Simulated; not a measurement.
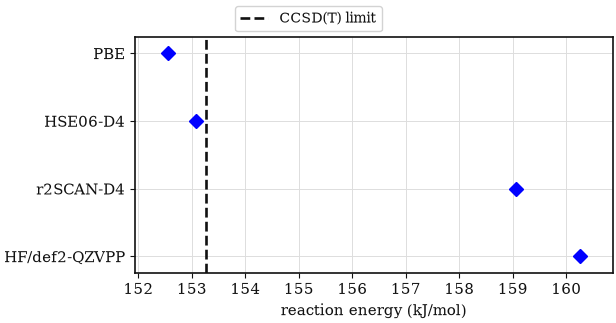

Electronic reaction energy of C₃H₉BS (CBCSC) + BSiH₅SO (OBS[SiH3]) → CH₆B₂O (CBBO) + C₂H₈S₂Si (CSCS[SiH3]) (SMILES in brackets) at several levels (functionals in def2-TZVPP unless a basis is named), isolated molecules at PBE0-D4 triple-zeta geometries, minima by their frequencies, no zero-point or thermal terms. The line is frozen-core CCSD(T) at the basis limit (MP2 extrapolated from triple and quadruple zeta, plus CCSD(T) less MP2 in a smaller set). No dispersion term is added to PBE.

Question: What do zero-point energy and temperature add?

Answer: Zero-point change −0.1 kJ/mol; at 298.15 K and 1 bar the CCSD(T) limit plus thermal terms gives an enthalpy of reaction of 153.2 and a free energy of 156.3 kJ/mol (harmonic PBE0-D4 modes, ideal gas).

Question: Give the values.

Answer:
```
        level  kJ/mol  less CCSD(T) limit
          PBE   152.6                −0.7
     HSE06-D4   153.1                −0.2
    r2SCAN-D4   159.1                 5.8
HF/def2-QZVPP   160.3                 7.0
CCSD(T) limit   153.3                 0.0
```

Caveats: one conformer of each flexible molecule.
